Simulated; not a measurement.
## Molecular dynamics of CH6AlFO2

The run: molecular dynamics of CH6AlFO2. Method and program: UKS BHLYP-D4/STO-3G.

It belongs to a series of runs on one base structure; here: dynamics from the start.

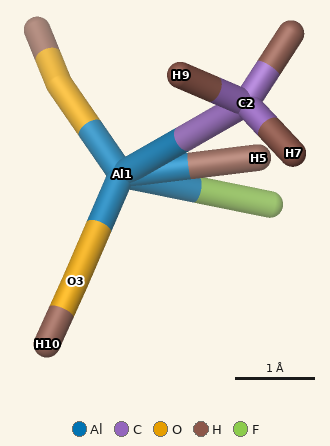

*The input geometry (stick view, seen at a tilt; atoms are numbered from 1 in the order of the input). Sticks mark near contacts.*

Bond lengths as drawn: Al–C 2.29 Å, Al–F 2.11 Å, Al–H 1.76 Å, Al–O 1.63 Å, C–H 1.09 to 1.10 Å and H–O 0.94 Å.

### Input file
```yaml
crystal:
  periodic: [false, false, false]
  atoms:
    - { symbol: Al, position_ang: [-0.2719, -0.7414, 0.3237] }
    - { symbol: C, position_ang: [0.5452, 1.1747, -0.6255] }
    - { symbol: O, position_ang: [-1.2135, -1.494, -0.7751] }
    - { symbol: O, position_ang: [0.7841, -1.3825, 1.3923] }
    - { symbol: H, position_ang: [-0.4482, 1.0061, 0.3438] }
    - { symbol: F, position_ang: [-1.3099, 0.88, 1.1866] }
    - { symbol: H, position_ang: [-0.0328, 1.7072, -1.3772] }
    - { symbol: H, position_ang: [1.1673, 1.882, -0.083] }
    - { symbol: H, position_ang: [1.2393, 0.532, -1.1783] }
    - { symbol: H, position_ang: [-1.8012, -1.9769, -1.3333] }
    - { symbol: H, position_ang: [1.3415, -1.5874, 2.1259] }
magnetization:
  spin_polarized: true
basis:
  gaussian: { orbitals: STO-3G }
hamiltonian:
  xc: bhlyp
  dispersion: d4
md:
  timestep: 0.5
  n_steps: 150
  ensemble: nve
  temperature: 1000.0
  initial_velocities: maxwell_boltzmann
  seed: 156758
```

Machine: 1 thread of Arm Neoverse V1, 24 GiB of memory available, shared host.

Command:
```bash
dft run input.yaml --threads 1 --pin off --max-ram 2048MiB --backend cpu --events-out ev --progress --plain --runs-dir out
```

### The program's output
```
Error: YAML parse error: error: line 20 column 7: hamiltonian.xc: unknown variant `bhlyp`, expected one of `lda`, `lda-pw`, `pw92`, `pbe`, `pbesol`, `rpbe`, `revpbe`, `blyp`, `pbe0`, `revpbe0`, `b3lyp`, `b3lyp5`, `hse06`, `wpbeh`, `hiss`, `lc_wpbe`, `cam_b3lyp`, `hf`, `r2scan`, `r2scanh`, `r2scan0`, `r2scan50`
  --> <input>:20:7
   |
18 |   gaussian: { orbitals: STO-3G }
19 | hamiltonian:
20 |   xc: bhlyp
   |       ^ hamiltonian.xc: unknown variant `bhlyp`, expected one of `lda`, `lda-pw`, `pw92`, `pbe`, `pbesol`, `rpbe`, `revpbe`, `blyp`, `pbe0`, `revpbe0`, `b3lyp`, `b3lyp5`, `hse06`, `wpbeh`, `hiss`, `lc_wpbe`, `cam_b3lyp`, `hf`, `r2scan`, `r2scanh`, `r2scan0`, `r2scan50`
21 |   dispersion: d4
22 | md:
   |
```

### Outcome

| quantity | value |
| --- | --- |
| outcome | refused by the program |

The program refused the input: “YAML parse error: error: line 20 column 7: hamiltonian.xc: unknown variant `bhlyp`, expected one of `lda`, `lda-pw`, `pw92`, `pbe`, `pbesol`, `rpbe`, `revpbe`, `blyp`, `pbe0`, `revpbe0`, `b3lyp`, `b3lyp5`, `hse06`, `wpbeh`, `hiss`, `lc_wpbe`, `cam_b3lyp`, `hf`, `r2scan`, `r2scanh`, `r2scan0`, `r2scan50` --> …”

Cost: the BHLYP-D4/STO-3G dynamics run behind this (11 atoms in its input) lasted 0.55 s of wall time on one thread of Arm Neoverse V1. The machine was shared, so the time is rough. The program was a development build.
